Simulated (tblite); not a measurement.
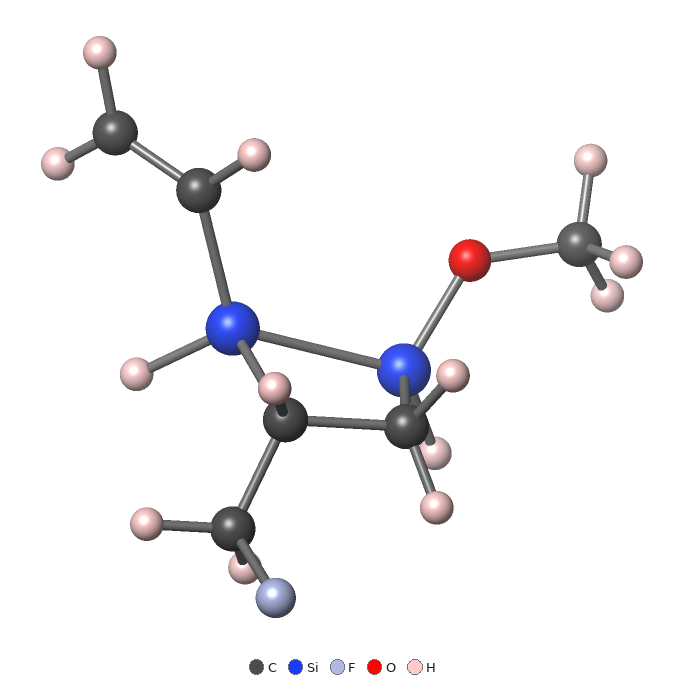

The geometry was computed by an optimisation with GFN2-xTB. A GFN2-xTB frequency run at this geometry shows a minimum.

Give the structural formula.

SMILES: C=C[Si@@H]1[C@@H](CF)C[Si@@H]1OC

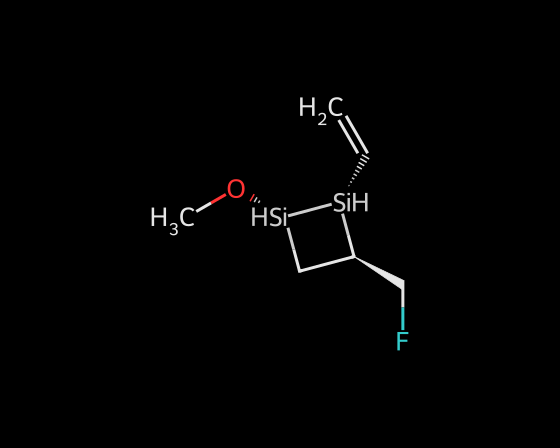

Cost: the GFN2-xTB harmonic vibrations run behind this (23 atoms in its input) took 2.5 s of wall time on one thread of Arm Neoverse N1, with a peak memory of 0.18 GiB. The host was shared with other jobs, which can slow a run.
